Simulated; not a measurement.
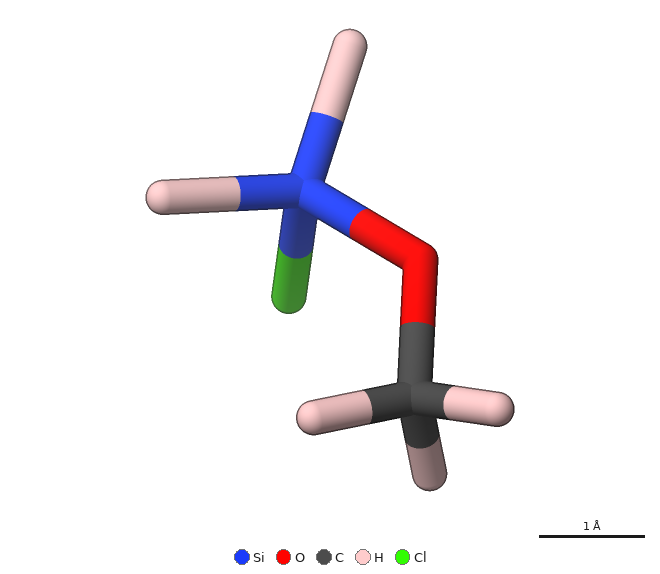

A stick model of a molecule. Every bond is drawn as one stick, whatever its order.

Computed geometry: PBE0-D4/def2-TZVP optimisation.

**What is the molecular formula?**

CH₅ClOSi, 9 atoms: 1 carbon, 5 hydrogen, 1 chlorine, 1 oxygen and 1 silicon.

**How many atoms are distinct by symmetry?**

9: 1 Si, 1 O, 1 C, 1 H, 1 H, 1 Cl, 1 H, 1 H, 1 H.

The parts below concern this one geometry. Atoms keep their numbers from picture to picture.

## Geometry

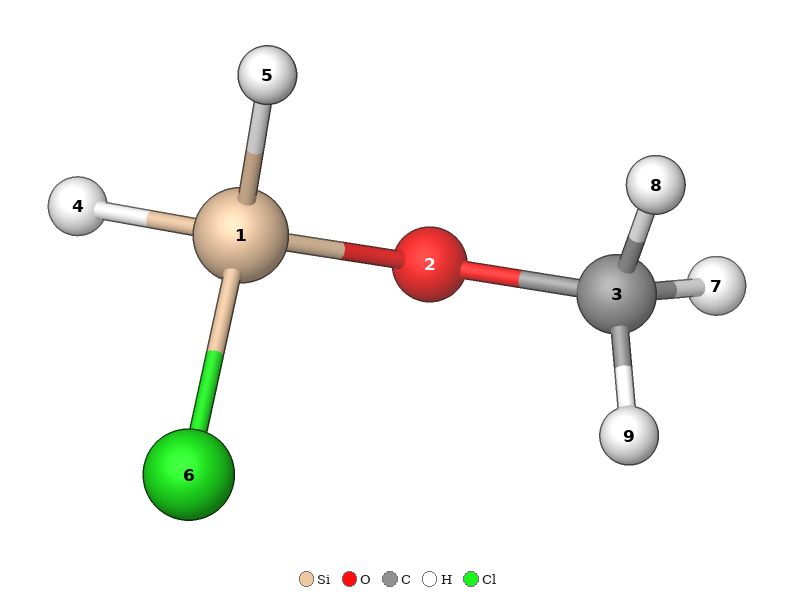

Atoms carry their numbers in the input.

Give the bond lengths.

| bond | length (Å) |
| --- | --- |
| Si1–O2 | 1.626 |
| Si1–H4 | 1.474 |
| Si1–H5 | 1.483 |
| Si1–Cl6 | 2.057 |
| O2–C3 | 1.413 |
| C3–H7 | 1.090 |
| C3–H8 | 1.096 |
| C3–H9 | 1.094 |

## Thermal motion

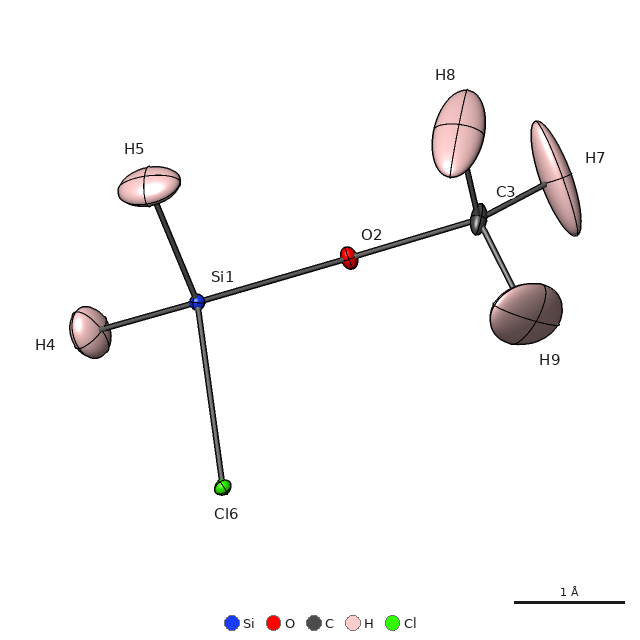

Displacement ellipsoids at the 50 % level, from the internal vibrations of the free molecule (harmonic, no overall translation or rotation; no half-axis is drawn under 0.075 Å). Vibrations computed with RKS PBE0-D4/def2-TZVP. Temperature: 100 K.

**Which atom moves most?**

H9, with U_eq = 0.0540 Å².

**Does H8 move more along its bond or across it?**

Across it: the root-mean-square amplitude is 0.084 Å along the bond and up to 0.357 Å across, since bending and torsion are softer than stretching.

List U_eq and the three principal root-mean-square amplitudes for each kind of atom.

| atom | U_eq (Å²) | rms amplitudes (Å) |
| --- | --- | --- |
| Si1 | 0.0011 | 0.022, 0.026, 0.046 |
| O2 | 0.0026 | 0.031, 0.046, 0.069 |
| C3 | 0.0046 | 0.027, 0.046, 0.104 |
| H4 | 0.0187 | 0.094, 0.144, 0.163 |
| H5 | 0.0220 | 0.088, 0.144, 0.194 |
| Cl6 | 0.0011 | 0.015, 0.021, 0.053 |
| H7 | 0.0525 | 0.094, 0.140, 0.359 |
| H8 | 0.0523 | 0.080, 0.151, 0.357 |
| H9 | 0.0540 | 0.087, 0.203, 0.337 |

## Electronic properties

Level of theory: RKS PBE0-D4/def2-TZVPP.

**Give the LUMO energy (Kohn–Sham orbital) at this level.**

0.49 eV.

**What is the HOMO energy (Kohn–Sham orbital)?**

−8.66 eV.

**Give the dispersion correction at this level.**

−14.8 kJ/mol.

## Charges

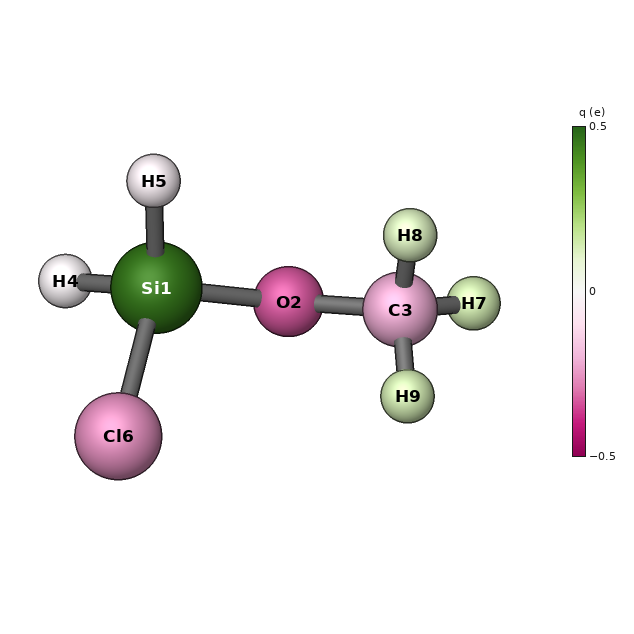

Atoms are coloured by their Mulliken charges. Method: RKS PBE0-D4/def2-TZVP.

**Which atom carries the highest charge (most positive or least negative)?**

Si1 (0.46 e).

**And the lowest?**

O2 (−0.33 e).

List the Mulliken charges.

| atom | value (e) |
| --- | --- |
| Si1 | 0.46 |
| O2 | −0.33 |
| C3 | −0.21 |
| H4 | −0.02 |
| H5 | −0.03 |
| Cl6 | −0.26 |
| H7 | 0.14 |
| H8 | 0.12 |
| H9 | 0.13 |

Mulliken values depend strongly on the basis set and can even reverse the polarity of a bond.

Wall-clock times with 9 atoms in the input: PBE0-D4/def2-TZVPP, 1.8 s; PBE0-D4/def2-TZVP vibrational analysis, 61 s; PBE0-D4/def2-TZVP, 64 s. They ran on 4 threads of Arm Neoverse V2. Launch command: `dft run in.yaml --threads 4 --pin off --events-out ev --progress --plain --max-ram 9574MiB`. Each time covers all that its run computed. The hosts were shared, so the times are rough. The program was a development build.
